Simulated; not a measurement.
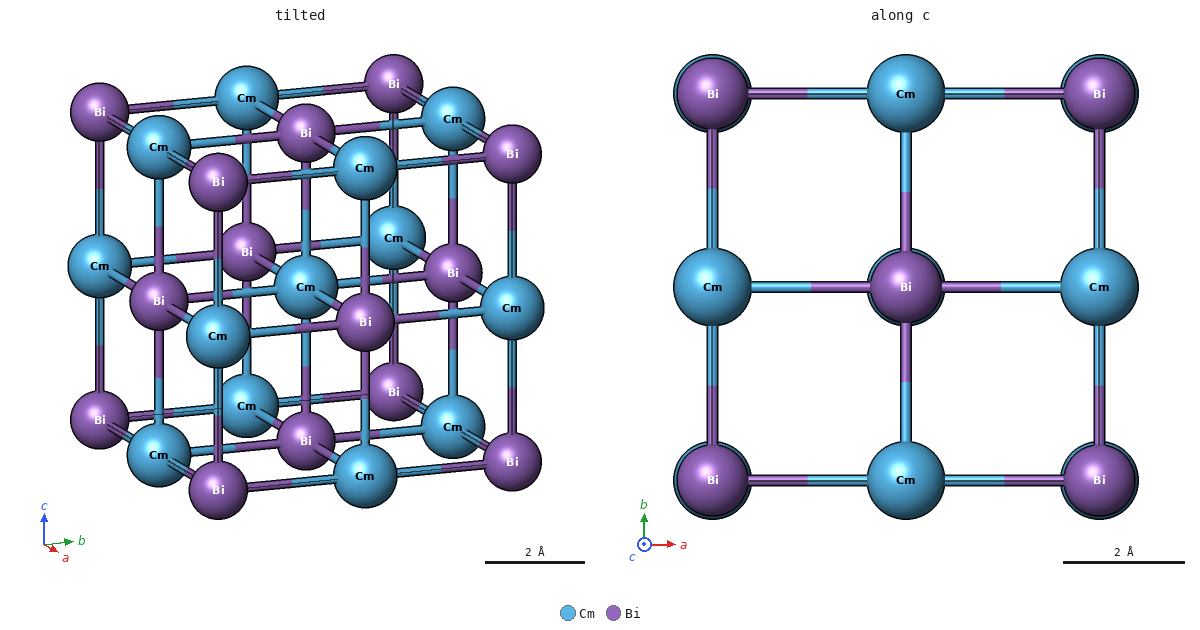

Ball-and-stick drawing of the structure, looking slightly off an axis and along the c axis. The wireframe shows the conventional unit cell. Cell: a = 6.446 Å, b = 6.446 Å, c = 6.446 Å, α = 90.00°, β = 90.00°, γ = 90.00°.

Describe the crystal.

The stoichiometry is CmBi. Space group Fm-3m (No. 225), lattice face-centred cubic. Its structure type: rock salt (NaCl type). Cell content 4 Cm, 4 Bi; Z = 4. Cm is coordinated by six Bi in an octahedral arrangement at about 3.2 Å. Each Bi atom is coordinated by six Cm in an octahedral arrangement at about 3.2 Å. The bonds build a three-dimensional framework.

Provenance: a structure type known for this compound. Earlier steps of the study may have refined or changed the cell and positions. A calculation with the program used it as input.

Cost: a run of the r2SCAN single point behind this (2 atoms in its input) took 1.8 min (wall time) on 2 threads (processor not recorded). The program was a development build.
